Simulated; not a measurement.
Abstraction of Cl: C2HCl3Si + GaHCl → C2HCl2Si + GaHCl2

Gas-phase species: C2HCl3Si `C#C[Si](Cl)(Cl)Cl`, singlet; GaHCl `[Cl][GaH]`, doublet; C2HCl2Si `C#C[Si](Cl)Cl`, doublet; GaHCl2 `[Cl][GaH][Cl]`, singlet. A radical takes Cl: the energy is the difference in strength between the Si–Cl bond broken and the Ga–Cl bond made.

Shapes, held fixed at every level: PBE0-D4/def2-TZVP. Programs: an electronic-structure code. The zero-point and thermal change to 298 K, harmonic and unscaled (PBE0-D4/def2-TZVP), is +1.7 kJ/mol.

| level | kind | ΔH(298 K) (kJ/mol) | less CCSD(T)/def2-TZVPP |
| --- | --- | --- | --- |
| HF/def2-TZVPP | Hartree–Fock | +17.2 | -8.3 |
| SPW92/def2-TZVPP | LDA | +28.2 | +2.7 |
| B3LYP-D4/def2-TZVPP | global hybrid | +30.5 | +5.0 |
| r2SCAN0-D4/def2-TZVPP | global hybrid | +24.4 | -1.1 |
| wB97X-V/def2-TZVPP | range-separated hybrid | +29.0 | +3.5 |
| CCSD(T)/def2-SVP | coupled cluster or CI | +16.4 | -9.1 |
| CCSD/def2-TZVPP | coupled cluster or CI | +24.4 | -1.1 |
| CCSD(T)/def2-TZVPP | coupled cluster or CI | +25.5 | 0.0 |

The highest level, CCSD(T)/def2-TZVPP, gives ΔH(298 K) = +25.5 kJ/mol; the levels span +16.4 to +30.5. The column of differences is taken from that level and isn't an error. No measured value is set beside it here. Spin contamination: C2HCl2Si (⟨S²⟩ up to 0.80). Open shells run unrestricted. Relativity is left out for Ga. Outer-core shells of Ga are correlated, in sets that cover them unevenly.

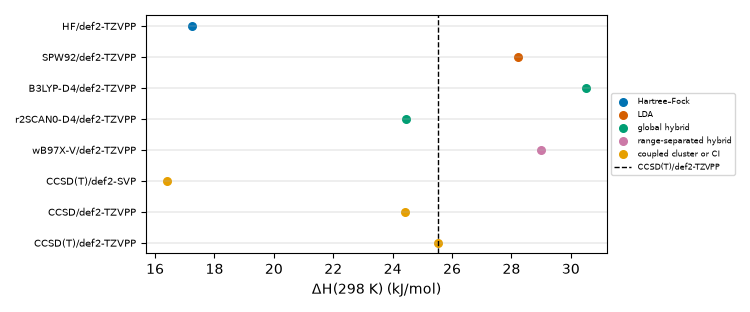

The values of the table, level by level.

Run times: 28 timed runs behind this (inputs of 3 to 7 atoms) took 1.1 s to 3.2 min of wall time each (median 6.5 s), on 2 to 4 threads of Arm Neoverse V2 (where recorded). Among them: CCSD(T)/def2-SVP single point (4 runs), 1.9 to 6 s each; PBE0-D4/def2-TZVP vibrational analysis (4 runs), 29 s to 1.9 min each. This isn't a like-for-like benchmark. Some hosts were shared with other jobs. The program was a development build.
